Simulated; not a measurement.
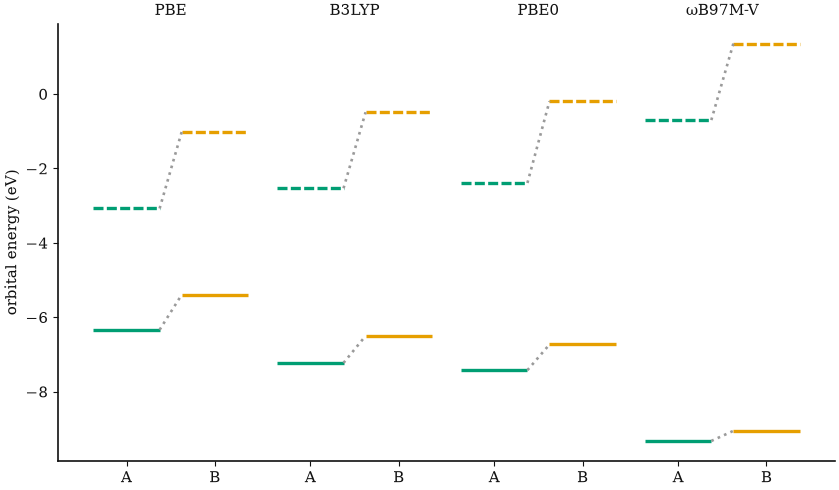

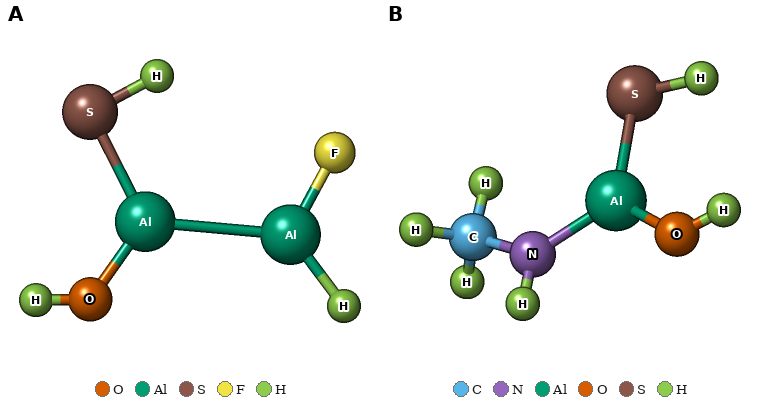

One change: A, Al₂H₃SOF (SMILES [OH][Al]([SH])[AlH][F]), becomes B, CH₆AlNOS (SMILES C[NH][Al]([OH])[SH]). AlHF (bound through Al) on Al is replaced by CH₄N (bound through N). HOMO (solid) and LUMO (dashed) computed in def2-TZVPP at PBE0-D4/def2-TZVP geometries, both minima by their frequencies, gas phase. Empty levels above zero depend strongly on the basis.

> What does the change do to HOMO and LUMO?

PBE: the HOMO rises by 0.94 eV, the LUMO rises by 2.06 eV, and the separation goes from 3.26 to 4.38 eV. B3LYP: the HOMO rises by 0.73 eV, the LUMO rises by 2.04 eV, and the separation goes from 4.69 to 6.01 eV. PBE0: the HOMO rises by 0.69 eV, the LUMO rises by 2.20 eV, and the separation goes from 5.03 to 6.54 eV. ωB97M-V: the HOMO rises by 0.27 eV, the LUMO rises by 2.06 eV, and the separation goes from 8.63 to 10.41 eV.

> Do the functionals agree on the effect?

They agree on the direction for both levels; the HOMO shift lies between 0.27 and 0.94 eV and the LUMO shift between 2.04 and 2.20 eV, while the separations themselves differ by up to 6.0 eV between functionals.

Note: one conformer of each flexible molecule.
